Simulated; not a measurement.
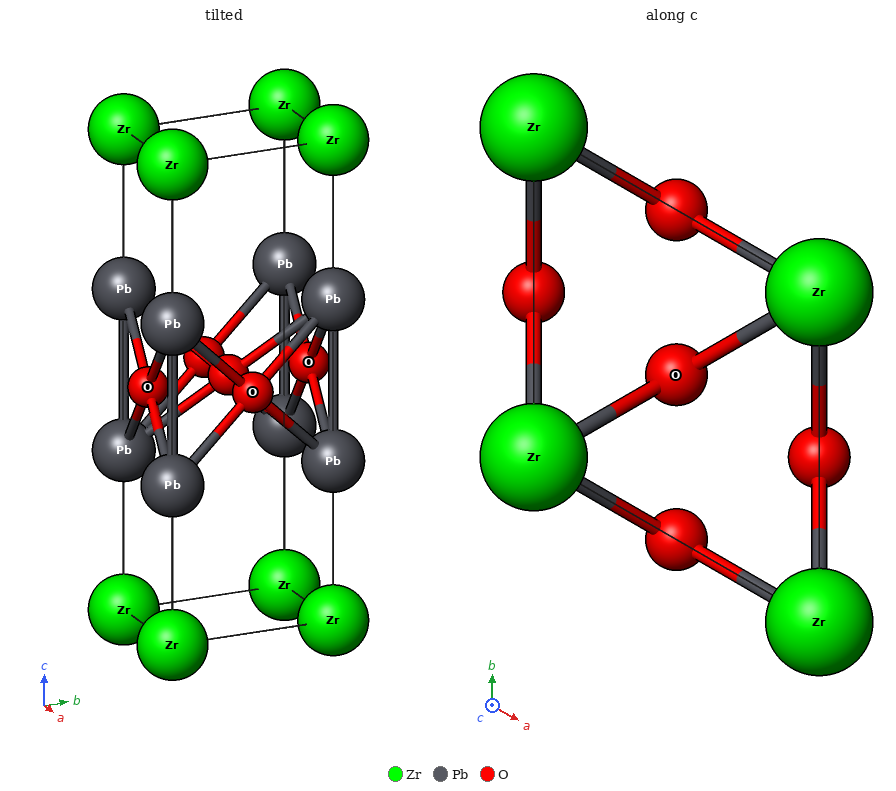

Crystal structure, ball-and-stick style, seen slightly off an axis and along the c axis. The outline marks the conventional unit cell. Cell: a = 4.09 Å, b = 4.09 Å, c = 9.10 Å, α = 90.00°, β = 90.00°, γ = 120.00°.

Provenance: a random cell made by a generator, so it need not be a real form of the compound. Earlier steps of the study, as a rule a relaxation of our own, may have changed the cell and positions, so they can lie some per cent off the listed ones. It was run through an electronic-structure code as a DFT input.

Question: Explain the picture.

Answer: The stoichiometry is ZrPb2O3. Space group: P6/mmm (No. 191). Lattice: primitive hexagonal. Atoms per cell: 6 (1 Zr, 2 Pb, 3 O).

Computational set-up: unnamed code, DFT PBE, scalar-relativistic, plane waves, PAW, wavefunction cutoff 420 eV, a 12×12×4 mesh of k-points, Gaussian smearing of 0.1 eV, no spin polarisation.

Question: Metal or not?

Answer: A metal: bands cross the Fermi level.

Question: How charged are the atoms, by the Bader scheme?

Answer: Zr +0.21 e; Pb +0.82 e; O -0.62 e.

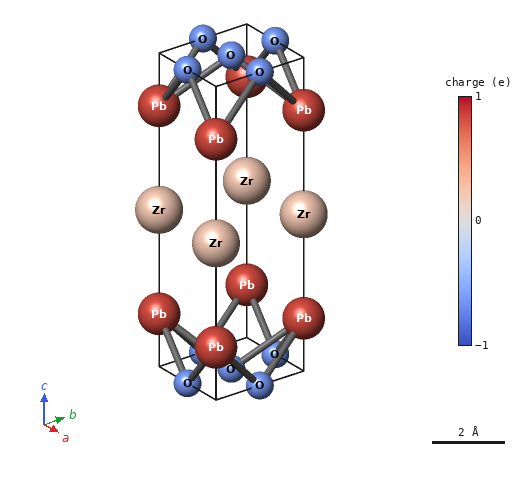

The atoms coloured by those charges. The run's cell of 6 atoms is drawn, so axes and origin can differ from the first picture.

Question: Can this geometry be taken as optimised?

Answer: Yes. All forces vanish to within 0.01 eV/Å. The pressure is 0.0 GPa, close to zero.

The PBE single point behind this (6 atoms in its input) took 2.4 min on one thread of Intel Xeon at 2.5 GHz (Skylake/Cascade Lake), with a peak memory of 0.73 GiB. The command was `dft run input.yaml --threads 1 --pin off --max-ram 2560MiB --backend cpu --events-out ev --progress --plain --runs-dir out`. The host was shared, so the time is rough. The program was a development build.
